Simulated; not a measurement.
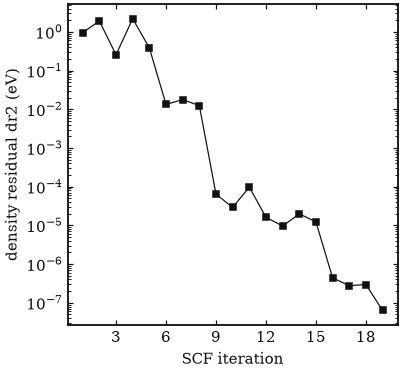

The plot shows the SCF iterations of a calculation: density residual dr2.

Yb (1 atom in the cell), run with an electronic-structure code.

```
crystal:
  lattice:
    - [0.0, 2.745000282, 2.745000282]
    - [2.745000282, 0.0, 2.745000282]
    - [2.745000282, 2.745000282, 0.0]
  atoms:
    - { symbol: Yb, position: [0.0, 0.0, 0.0] }
basis:
  ecutwfc: 500
  ecutrho_ratio: 4
kpoints:
  mp_grid: { grid: [8, 8, 8] }
hamiltonian:
  xc: r2scan
scf:
  occupations: { method: gaussian, width: 0.05 }
  mixing: { algorithm: anderson, beta: 0.2, ndim: 4 }
output:
  forces: true
  stress: true
magnetization:
  noncollinear: true
  spin_orbit: true
```

Launched with:
```bash
dft run input.yaml --threads 4 --pin off --max-ram 9216MiB --backend cpu --events-out ev --progress --plain --runs-dir out
```

**Did the calculation converge?**

The run converged; it took 19 iterations. The residual falls unevenly and jumps up by a factor of two or more 3 times on the way down.

**What is the residual at the start and at the end?**

It starts near 1 and ends near 6 × 10⁻⁸ eV.

Time and hardware: the run behind this needed 14 s of wall time on 4 threads of Intel Xeon at 2.5 GHz (Skylake/Cascade Lake), with a peak memory of 0.67 GiB. The host was shared, so the time is rough. The program was a development build.
